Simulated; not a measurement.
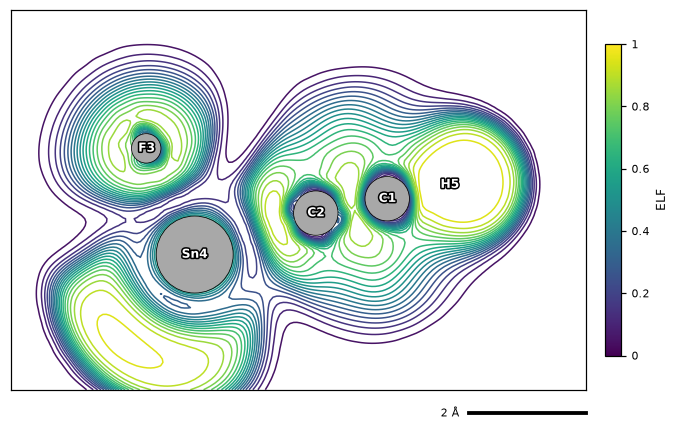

*C2HFSn. ELF on the molecular plane. Grey discs cover the atomic cores.*

Geometry: PBE-D3(BJ)/def2-SVP; core potentials replace the inner electrons of Sn.

These are results of isolated molecule in a Gaussian basis; Kohn-Sham density functional theory, functional PBE0, not measurements.

```xyz
5

C    -0.0517   -0.6405    1.2500
C     0.4121   -0.4155    0.1264
F    -0.1061   -0.1364   -2.8978
Sn    1.4783    0.0101   -1.7182
H    -0.4812   -0.8407    2.2246
```

Question: Read the bonding off the picture.

Answer:
- The section cuts through C, F, Sn and H sites.
- C–C (1.24 Å): the ELF peaks at about 0.85 between the atoms (a short, multiple covalent bond).
- Sn–F (1.98 Å): the ELF peaks at about 0.80 in the valence shell of F, 0.5 Å from its nucleus, and drops to about 0.15 between the two atoms.
- C–Sn (2.17 Å): the ELF peaks at about 0.95 in the valence shell of C, 0.7 Å from its nucleus, and drops to about 0.20 between the two atoms.
- C–H (1.08 Å): the ELF climbs to about 1 towards the hydrogen, as it does in any bond to H: an ordinary covalent bond to hydrogen.
- The ELF also peaks beside F3, away from the bonds: lone-pair regions.

Timing: the run behind this (5 atoms in its input) needed 20 s of wall time on one thread of AMD EPYC (Zen 3). The command was `dft run input.yaml --threads 1 --pin off --max-ram 2610MiB --events-out events.jsonl --progress --plain --runs-dir runs`. The host was shared, so the time is rough. The program was a development build.
